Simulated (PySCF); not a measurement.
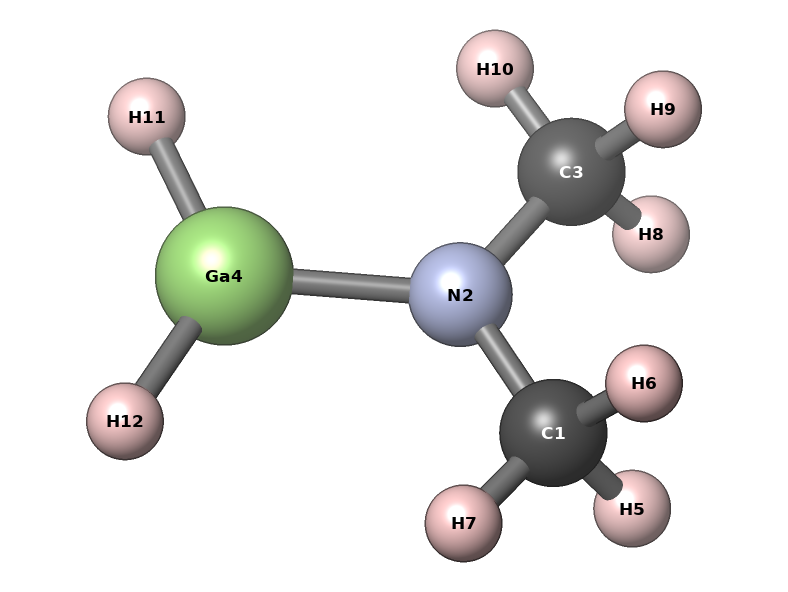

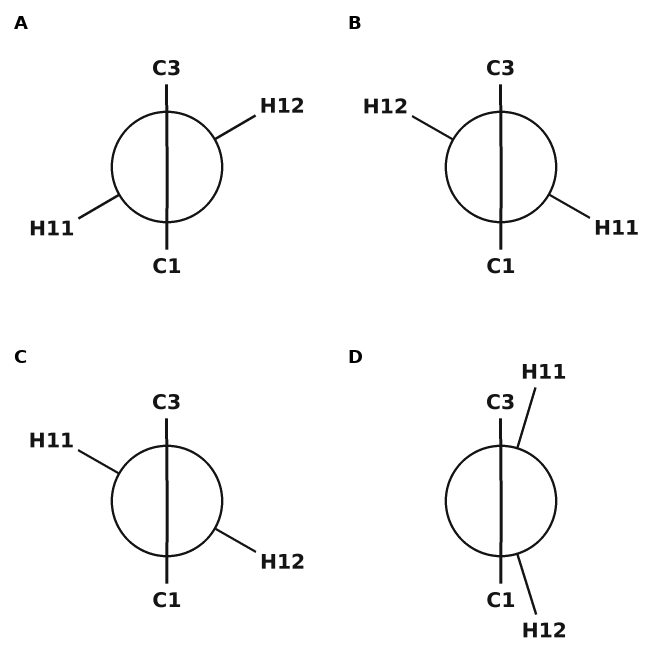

Distant atoms are faded towards the background colour. Bonds that would overlap in a projection are set slightly apart. The computed structure is the end point of a PBE0-D3(BJ)/def2-SVP optimisation. No frequency run is at hand to confirm it as a minimum.

### Which Newman projection shows the view along N2–Ga4, with N2 in front?

D. The torsion angle C1–N2–Ga4–H11 is 180°, antiperiplanar (anti).

Time and hardware: the PBE0-D3(BJ)/def2-SVP geometry optimisation behind this (12 atoms in its input) needed 72 s on one thread (processor not recorded).
